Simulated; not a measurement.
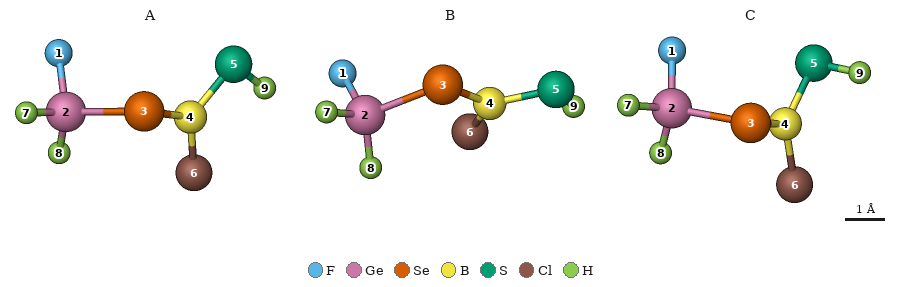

3 geometries from one relaxation of BGeH3SeSClF, in shuffled order. The picture is a ball-and-stick view, seen at a tilt.

The run was meant to prepare an end point of a later path (torsion) calculation, from a guessed geometry; whether the relaxed structure still is that end point isn't judged here.

Computed with RKS PBE/def2-SVP. Set-up: no spin polarisation; force threshold 0.015 eV/Å; at most 40 steps.

Question: Put them in the order of the run, from the start to the converged end.

Answer: C, A, B. They are steps 0, 8, 22, at +1.251 eV, +0.197 eV relative to the last. The energy falls by 1.251 eV in 21 accepted moves (22 points after the start). Largest force component: 2.8 eV/Å at the start, 0.0093 eV/Å at the end. The line search rejected the trial step at point 17 of the run, counted from 0. The largest move after the best rigid fit is that of S5, 1.75 Å. Largest moves by element: S 1.75 Å, Cl 1.60 Å, H 1.18 Å, F 1.05 Å, Se 1.04 Å, B 0.56 Å. Some distances before and after: B4–S5 1.926 → 1.809 Å, B4–Cl6 1.890 → 1.772 Å, Se3–B4 1.904 → 1.964 Å, Ge2–H7 1.578 → 1.549 Å. Among the angles between lasting bonds that change: Ge2–Se3–B4 91.7° → 100.3°, H7–Ge2–H8 108.8° → 115.8°, Se3–B4–S5 121.7° → 115.2°. Among other motions, groups turn about Se3–B4 by about 95°, B4–S5 by about 90°.

The PBE/def2-SVP relaxation behind this (9 atoms in its input) took 60 s on 2 threads of Intel Xeon Platinum 8488C (Sapphire Rapids), with a peak memory of 0.25 GiB. Launch command: `dft run input.yaml --threads 2 --pin off --max-ram 3072MiB --backend cpu --events-out ev --progress --plain --runs-dir out`. The host was shared, and the program was a development build.
